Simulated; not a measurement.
# Calculations on CHBFNS

Part 1: Relaxation

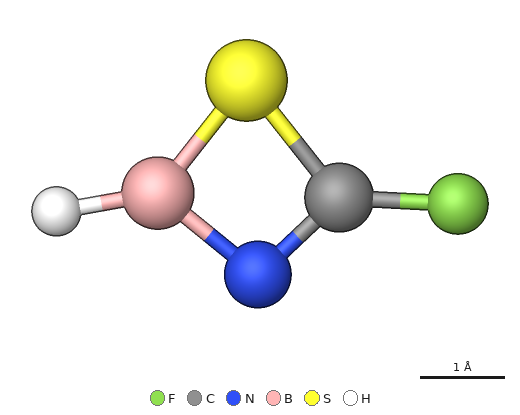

CHBFNS, before the relaxation. Style: ball-and-stick. Shown at a tilt.

The run was meant to prepare an end point of a later path (hydrogen shift) calculation, from a guessed geometry; whether the relaxed structure still is that end point isn't judged here.

Level of theory: RKS B3LYP/def2-SVP.

Input file:
```yaml
crystal:
  periodic: [false, false, false]
  atoms:
    - { symbol: F, position_ang: [1.1227, -2.1629, -0.3551] }
    - { symbol: C, position_ang: [0.4624, -0.9222, -0.1771] }
    - { symbol: "N", position_ang: [-0.6138, -0.541, 0.518] }
    - { symbol: B, position_ang: [-0.5389, 0.9585, 0.1879] }
    - { symbol: S, position_ang: [0.859, 0.7116, -0.7682] }
    - { symbol: H, position_ang: [-1.2494, 1.892, 0.5484] }
basis:
  gaussian: { orbitals: def2-SVP }
hamiltonian:
  xc: b3lyp
relax:
  f_tol: 0.02
  max_steps: 50
```

Run as
```bash
dft run input.yaml --threads 1 --pin off --max-ram 2048MiB --backend cpu --events-out ev --progress --plain --runs-dir out
```

Predict the outcome.

The largest move after the best rigid fit is that of F1, 0.24 Å. Largest moves by element: F 0.24 Å, S 0.19 Å, B 0.14 Å, H 0.14 Å, C 0.13 Å, N 0.07 Å. Among the contacts that change: B4–S5 1.711 → 1.891 Å, F1–C2 1.417 → 1.306 Å, N3–B4 1.537 → 1.463 Å, C2–N3 1.337 → 1.274 Å. Among the angles between lasting bonds that change: N3–C2–S5 95.2° → 110.5°, C2–S5–B4 76.4° → 62.4°, C2–N3–B4 97.3° → 88.7°. The energy falls by 1.454 eV in 7 geometry steps. Largest force component: 4.6 eV/Å at the start, 0.017 eV/Å at the end. The run took roughly 50 core-seconds on a shared host.

The structure at the end:

```xyz
6

F     0.9910   -1.9666   -0.3319
C     0.4066   -0.8146   -0.1373
N    -0.6337   -0.5949    0.5652
B    -0.5305    0.8216    0.2153
S     1.0133    0.7264   -0.8719
H    -1.2048    1.7642    0.5146
```

The end point in the same view:

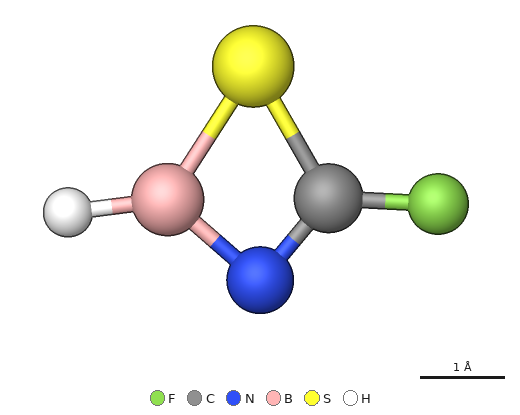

Part 2: Relaxation

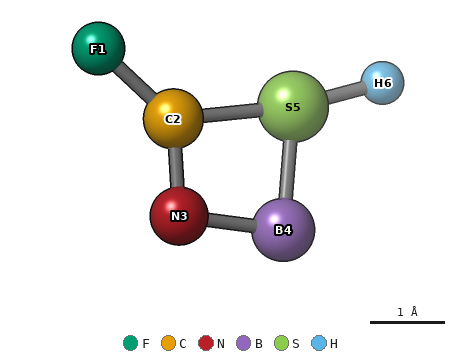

Starting structure of CHBFNS. The picture is a ball-and-stick view, seen at a tilt.

The run was meant to prepare an end point of a later path (hydrogen shift) calculation, from a guessed geometry; whether the relaxed structure still is that end point isn't judged here.

These are results of RKS B3LYP/def2-SVP, not measurements.

Input file:
```yaml
crystal:
  periodic: [false, false, false]
  atoms:
    - { symbol: F, position_ang: [1.1227, -2.1629, -0.3551] }
    - { symbol: C, position_ang: [0.4624, -0.9222, -0.1771] }
    - { symbol: "N", position_ang: [-0.6138, -0.541, 0.518] }
    - { symbol: B, position_ang: [-0.5389, 0.9585, 0.1879] }
    - { symbol: S, position_ang: [0.859, 0.7116, -0.7682] }
    - { symbol: H, position_ang: [1.3236, 1.89052, -1.31472] }
basis:
  gaussian: { orbitals: def2-SVP }
hamiltonian:
  xc: b3lyp
relax:
  f_tol: 0.02
  max_steps: 50
```

Command:
```bash
dft run input.yaml --threads 1 --pin off --max-ram 2048MiB --backend cpu --events-out ev --progress --plain --runs-dir out
```

Where does the relaxation end?

Answer. The largest move after the best rigid fit is that of S5, 1.72 Å. By element the largest moves are S 1.72 Å, C 1.27 Å, B 0.98 Å, N 0.93 Å, F 0.72 Å, H 0.41 Å. Near-neighbour distances that change, for instance: C2–S5 1.782 → 4.314 Å, N3–S5 2.322 → 3.023 Å, C2–B4 2.162 → 2.577 Å, N3–B4 1.537 → 1.274 Å. Bonds break: C2–S5 (1.78 → 4.31 Å). Among the angles between lasting bonds that change: N3–B4–S5 91.1° → 175.4°, C2–N3–B4 97.3° → 169.8°, F1–C2–N3 133.7° → 109.4°. The energy falls by 136.1 kcal/mol in 16 accepted moves (18 points after the start). Largest force component: 5.4 eV/Å at the start, 0.017 eV/Å at the end. The line search rejected the trial steps at points 13, 16 of the run, counted from 0.

The structure at the end:

```xyz
6

F     0.8020   -2.7161   -0.0284
C    -0.1174   -1.8672    0.4354
N     0.1501   -0.6556    0.0047
B     0.2271    0.5801   -0.2945
S     0.2192    2.3003   -0.6265
H     1.3340    2.2930   -1.3999
```

The end point in the same view:

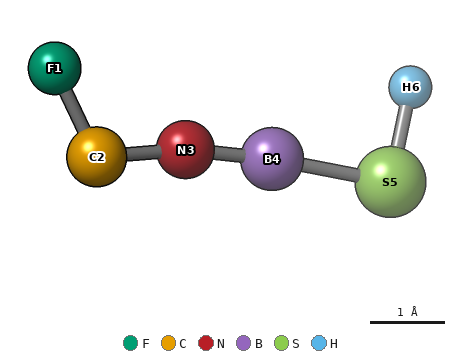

Part 3: Path

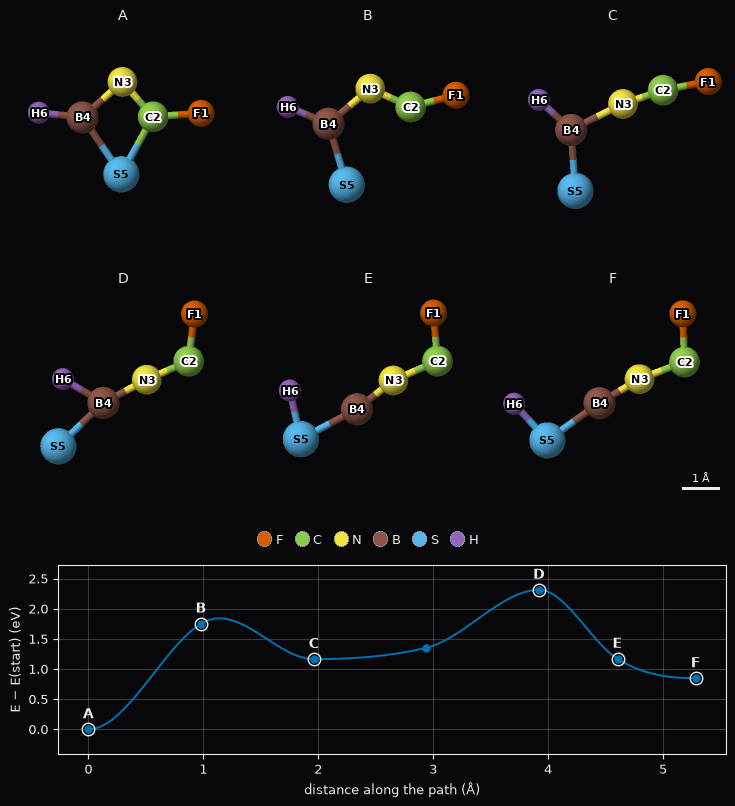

A search for the minimum-energy path of CHBFNS by the nudged elastic band. Images are numbered from 0 (start) to 6 (end). Frames A to F are images 0, 1, 2, 4, 5, 6. A ball-and-stick model, seen at a tilt.

Method: RKS B3LYP/def2-SVP. Set-up: 5 movable images; climbing image; force threshold 0.05 eV/Å; iteration limit 45; starting path through a guess of the saddle point.

### Describe the mechanism and the energy profile.

The path has more than one stage, and so few images may leave a stage unresolved. Breaking: B4–H6 (1.20 → 1.28 at the top → 2.32 Å), C2–S5 (1.81 → 4.25 at the top → 4.31 Å). Forming: S5–H6 (2.81 → 1.86 at the top → 1.36 Å). The energy climbs by 2.31 eV to image 4 and then falls by 1.47 eV, so the end point sits at +0.85 eV. The profile has 2 maxima (images 1, 4) with a dip at image 2 (+1.17 eV), so the process runs in steps. The band converged in 30 iterations. The largest component of the band force went from 40 to 0.036 eV/Å. The climbing image converged on the top of the path. Its curvatures weren't checked.

The run took of the order of 13 core-minutes on a shared host.
